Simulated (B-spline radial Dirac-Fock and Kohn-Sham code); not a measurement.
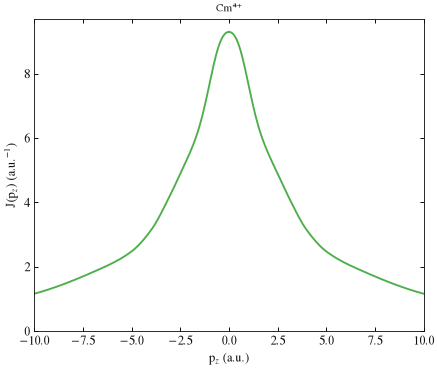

The total Compton profile J(pz). It refers to Cm⁴⁺ ([Rn] 5f6), inside a Watson sphere of charge −4 and radius 2.7 Å that stands in for a crystal. Method: the impulse approximation on the Dirac–Fock momentum density (average of configuration) (computed with a radial B-spline solver).

What is the area under the whole profile, from −∞ to ∞?

92, the number of electrons.

What is the half width at half maximum?

About 2.7 a.u.

What is the peak value?

J(0) = 9.29 a.u.⁻¹.
